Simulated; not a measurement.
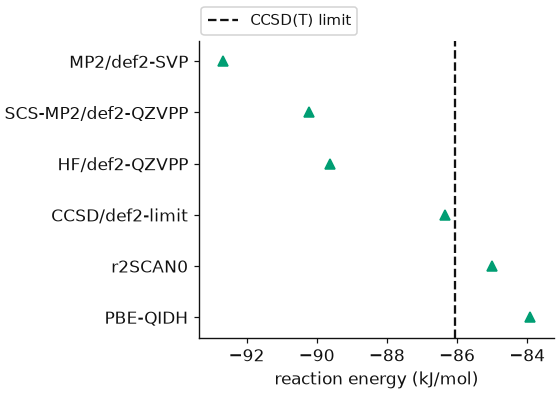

Electronic reaction energy of CH₅AlOS ([CH3][Al]([OH])[SH]) + CH₅N (CN) → CH₆AlNOS (C[NH][Al]([OH])[SH]) + CH₄ (C) (SMILES in brackets) at several levels (functionals in def2-TZVPP unless a basis is named), isolated molecules at PBE0-D4 triple-zeta geometries, minima by their frequencies, no zero-point or thermal terms. The line is frozen-core CCSD(T) at the basis limit (MP2 extrapolated from triple and quadruple zeta, plus CCSD(T) less MP2 in a smaller set). PBE-QIDH holds a correlation term that converges slowly with the basis, so part of the distance to the limit is basis error. No dispersion term is added to PBE-QIDH. The distance of MP2/def2-SVP and SCS-MP2/def2-QZVPP to the limit includes basis error.

### Which level comes closest to the line (CCSD(T) limit), and which misses most?

Closest CCSD/def2-limit (−86.3 kJ/mol), against −86.1 kJ/mol; farthest MP2/def2-SVP (−92.7 kJ/mol).

### What do zero-point energy and temperature add?

Zero-point change −2.4 kJ/mol; at 298.15 K and 1 bar the CCSD(T) limit plus thermal terms gives an enthalpy of reaction of −86.5 and a free energy of −78.2 kJ/mol (harmonic PBE0-D4 modes, ideal gas).

Caveats: one conformer of each flexible molecule.
